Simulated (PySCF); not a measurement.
# Two runs on C3H9ClOSi

System: C3H9ClOSi, SMILES CC(C)O[SiH2]Cl.
Method of run A: GIAO PBE0/pcSseg-1 NMR shielding, non-relativistic, gas phase (PySCF 2.14.0).

The geometry comes from this level: GFN2-xTB. Text and figures count atoms from 1; the logs count them from 0 in places.

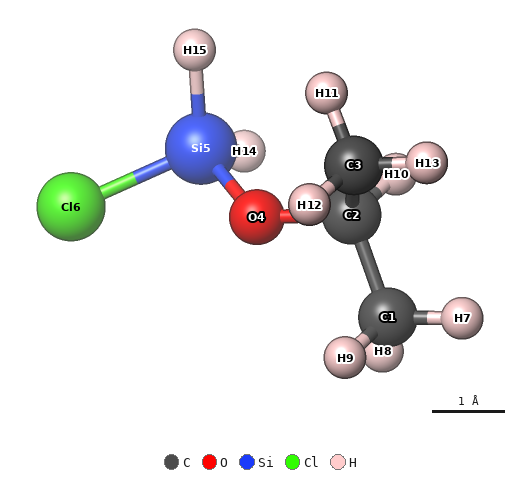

The input geometry (ball-and-stick view, seen at a tilt; atoms are numbered from 1 in the order of the input). Bond lengths as drawn: Cl–Si 1.99 Å, C–C 1.52 Å, C–H 1.09 to 1.10 Å, C–O 1.41 Å, H–Si 1.46 Å and O–Si 1.61 Å.

Input file, run A:
```
{"job": {"kind": "nmr", "xc": "PBE0", "basis": "pcSseg-1"}, "charge": 0, "multiplicity": 1}
C     -1.430532     0.875808    -1.004936
C     -0.479716    -0.163624    -0.422144
C     -0.977489    -0.699063     0.915860
O      0.777248     0.446007    -0.242642
Si     2.267775    -0.111149    -0.477672
Cl     3.396339     1.447275     0.048501
H     -2.401314     0.429613    -1.200959
H     -1.024883     1.267137    -1.934386
H     -1.548188     1.698525    -0.304487
H     -0.373332    -0.998510    -1.128427
H     -0.271452    -1.424518     1.313021
H     -1.072205     0.118552     1.626024
H     -1.945260    -1.176975     0.791475
H      2.497236    -0.444975    -1.881879
H      2.581359    -1.256112     0.375083
```

The first line tells a small driver script what to run in PySCF; the rest is the geometry in Å.

Launched with:
```bash
OMP_NUM_THREADS=1 python <driver script> task.json out
```

Hardware: 1 CPU thread, shared host.

Output (run A):
```
coarse grid: 13176 points
cycle   1  E = -944.0326854966  dE =  6.074e-01  |g| = 7.199e-01  |ddm| = 3.291e+00
cycle   2  E = -943.9044927996  dE =  1.282e-01  |g| = 1.099e+00  |ddm| = 1.546e+00
cycle   3  E = -944.1309603899  dE = -2.265e-01  |g| = 1.230e-01  |ddm| = 1.076e+00
cycle   4  E = -944.1338391356  dE = -2.879e-03  |g| = 3.529e-02  |ddm| = 1.232e-01
cycle   5  E = -944.1341185134  dE = -2.794e-04  |g| = 4.287e-03  |ddm| = 3.216e-02
cycle   6  E = -944.1341224158  dE = -3.902e-06  |g| = 1.262e-03  |ddm| = 5.386e-03
final grid: 116856 points
cycle   7  E = -944.1789716965  dE = -2.713e-05  |g| = 1.112e-02  |ddm| = 2.136e-02
cycle   8  E = -944.1789508053  dE =  2.089e-05  |g| = 1.539e-02  |ddm| = 1.720e-02
cycle   9  E = -944.1789957930  dE = -4.499e-05  |g| = 1.503e-03  |ddm| = 1.054e-02
cycle  10  E = -944.1789962382  dE = -4.452e-07  |g| = 2.533e-04  |ddm| = 1.468e-03
cycle  11  E = -944.1789962512  dE = -1.301e-08  |g| = 4.977e-05  |ddm| = 2.483e-04
cycle  12  E = -944.1789962517  dE = -4.841e-10  |g| = 1.732e-05  |ddm| = 5.511e-05
converged SCF energy = -944.1789962517

GIAO shielding tensors (ppm)
atom      isotropic    diamagn.    paramagn.     s11        s22        s33       span
  0 C      159.318     247.256     -87.937    140.847    151.031    186.077     45.230
  1 C      118.482     241.463    -122.981     86.172    112.512    156.762     70.589
  2 C      160.525     248.693     -88.168    143.082    152.698    185.795     42.712
  3 O      264.128     399.703    -135.575    242.983    249.489    299.914     56.931
  4 Si     372.890     879.558    -506.668    336.191    366.058    416.421     80.230
  5 Cl     944.669    1148.576    -203.906    797.974    993.908   1042.125    244.151
  6 H       30.749      29.404       1.345     26.608     28.309     37.329     10.721
  7 H       30.154      29.632       0.522     26.094     28.452     35.915      9.822
  8 H       30.342      30.041       0.302     27.693     28.643     34.691      6.998
  9 H       27.635      31.737      -4.102     24.183     27.346     31.375      7.193
 10 H       30.171      31.035      -0.864     25.878     28.898     35.736      9.858
 11 H       30.382      30.770      -0.387     27.822     28.593     34.732      6.910
 12 H       30.697      30.199       0.498     26.505     28.291     37.296     10.791
 13 H       26.408      28.833      -2.425     22.543     24.760     31.922      9.379
 14 H       26.349      29.291      -2.942     22.243     25.189     31.614      9.371
```

For run B the input was changed thus:
```diff
-"xc": "PBE0"
-"basis": "pcSseg-1"
+"xc": "HF"
+"basis": "def2-TZVP"
+"pop": true
```

What does this change do to the results?

The total energies belong to different models, so their difference says nothing on which is more stable or more accurate. The HOMO goes from −8.28 to −11.82 eV. The LUMO goes from 0.38 to 3.28 eV. The dipole moment goes from 2.67 to 2.56 D. Of all shieldings, the largest change is that of Si5, by +35.4 ppm. The method changes from PBE0 to HF. The SCF takes 10 iterations against 12. The basis functions go from 161 to 252.

Output (run B):
```
final grid: 116856 points
cycle   1  E = -942.2315300614  dE =  9.687e-01  |g| = 6.389e-01  |ddm| = 2.633e+00
cycle   2  E = -942.3144535226  dE = -8.292e-02  |g| = 3.552e-01  |ddm| = 5.994e-01
cycle   3  E = -942.3368049511  dE = -2.235e-02  |g| = 7.391e-02  |ddm| = 2.125e-01
cycle   4  E = -942.3383321440  dE = -1.527e-03  |g| = 1.832e-02  |ddm| = 7.645e-02
cycle   5  E = -942.3384268730  dE = -9.473e-05  |g| = 3.673e-03  |ddm| = 2.030e-02
cycle   6  E = -942.3384326399  dE = -5.767e-06  |g| = 9.244e-04  |ddm| = 5.378e-03
cycle   7  E = -942.3384331903  dE = -5.504e-07  |g| = 3.402e-04  |ddm| = 1.804e-03
cycle   8  E = -942.3384332596  dE = -6.931e-08  |g| = 1.126e-04  |ddm| = 5.556e-04
cycle   9  E = -942.3384332671  dE = -7.523e-09  |g| = 2.305e-05  |ddm| = 1.827e-04
cycle  10  E = -942.3384332674  dE = -3.131e-10  |g| = 4.961e-06  |ddm| = 5.009e-05
converged SCF energy = -942.3384332674

GIAO shielding tensors (ppm)
atom      isotropic    diamagn.    paramagn.     s11        s22        s33       span
  0 C      167.265     241.842     -74.577    150.470    160.228    191.096     40.626
  1 C      131.992     237.234    -105.242    103.343    127.294    165.339     61.997
  2 C      167.993     243.767     -75.774    152.045    161.048    190.887     38.843
  3 O      282.723     387.573    -104.850    264.201    275.093    308.875     44.674
  4 Si     408.274     877.020    -468.745    386.429    398.363    440.031     53.602
  5 Cl     975.626    1148.685    -173.059    854.034   1019.865   1052.980    198.946
  6 H       31.423      30.129       1.294     27.225     28.960     38.083     10.858
  7 H       30.939      29.673       1.265     26.847     29.270     36.698      9.851
  8 H       31.100      30.034       1.067     28.255     29.514     35.532      7.278
  9 H       28.620      32.092      -3.472     25.184     28.183     32.493      7.309
 10 H       30.955      31.035      -0.080     26.721     29.647     36.496      9.775
 11 H       31.117      30.940       0.178     28.391     29.401     35.560      7.169
 12 H       31.380      30.972       0.409     27.124     28.974     38.044     10.920
 13 H       27.380      29.507      -2.127     23.503     25.868     32.768      9.265
 14 H       27.330      29.940      -2.610     23.257     26.226     32.506      9.249
```

The two runs side by side:

| quantity | run A | run B |
| --- | --- | --- |
| outcome | converged | converged |
| total energy (hartree) | −944.178996 | −942.338433 |
| HOMO (eV) | −8.28 | −11.82 |
| LUMO (eV) | 0.38 | 3.28 |
| dipole moment (D) | 2.67 | 2.56 |
| shielding of C1 (ppm) | 159.3 | 167.3 |
| shielding of C2 (ppm) | 118.5 | 132.0 |
| shielding of C3 (ppm) | 160.5 | 168.0 |
| shielding of O4 (ppm) | 264.1 | 282.7 |
| shielding of Si5 (ppm) | 372.9 | 408.3 |
| shielding of Cl6 (ppm) | 944.7 | 975.6 |
| shielding of H10 (ppm) | 27.6 | 28.6 |
| SCF iterations | 12 | 10 |
| basis functions | 161 | 252 |
| wall time (shared host) | 55 s | 30 s |
